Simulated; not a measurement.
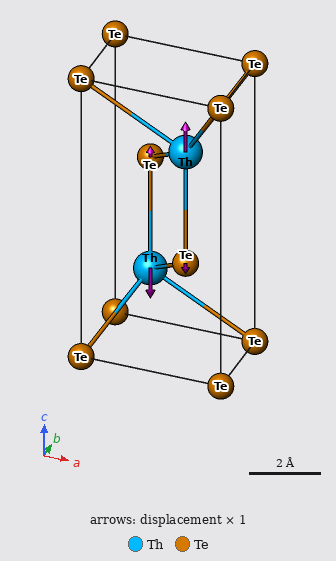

A relaxation of crystalline Th2Te3 (built on the La2O3 type) (coarse preliminary run). The starting structure is drawn; purple arrows show the displacements (the part carried along by the change of the cell is left out), at their true length.

Style: ball-and-stick. Shown: the cell of the calculation, slightly off an axis.

Method: DFT PBEsol, scalar-relativistic, plane waves, PAW. Set-up: plane-wave cutoff 420 eV; k-point mesh 4 × 4 × 4; occupations gaussian; smearing width 0.05 eV; no spin polarisation; cell relaxed at fixed volume; force threshold 0.04 eV/Å; at most 40 steps.

Q: Atoms of which element are displaced furthest, and by how much?

A: Thorium: up to 0.90 Å, against 0.32 Å for tellurium.

Q: What did the optimiser do to the structure, and how much energy did it gain?

A: The largest moves relative to the cell, 0.90 Å, are those of Th atoms. Largest moves by element: Th 0.90 Å, Te 0.32 Å. The drawn cell changes at constant volume: a = b 5.197 → 4.398 Å (−15.4 %), c 8.098 → 11.309 Å (+39.6 %). Among the contacts that change: Te–Th 3.242 → 5.749 Å, Te–Th 3.605 → 3.166 Å, Te–Th 3.122 → 3.100 Å. Bonds break: Te–Th (3.24 → 5.75 Å). Bond angles that change, for instance: Te–Th–Te 112.7° → 90.4°, Th–Te–Th 112.7° → 90.4°, Te–Th–Te 162.4° → 178.3°. The space group stays P-3m1 (No. 164). Over 15 accepted moves (17 points after the start) the energy falls by 1.408 eV per cell of the calculation. The largest force component goes from 0.73 to 0.035 eV/Å. The pressure goes from −5.25 to −0.78 GPa. The SCF was repeated twice at an unchanged geometry on a basis and grid sized afresh for the cell, which shifted the energy by 0.126 eV per cell of the calculation at most.

The PBEsol fixed-volume relaxation behind this (5 atoms in its input) took 3.3 min of wall time on 4 threads (processor not recorded). The program was a development build.
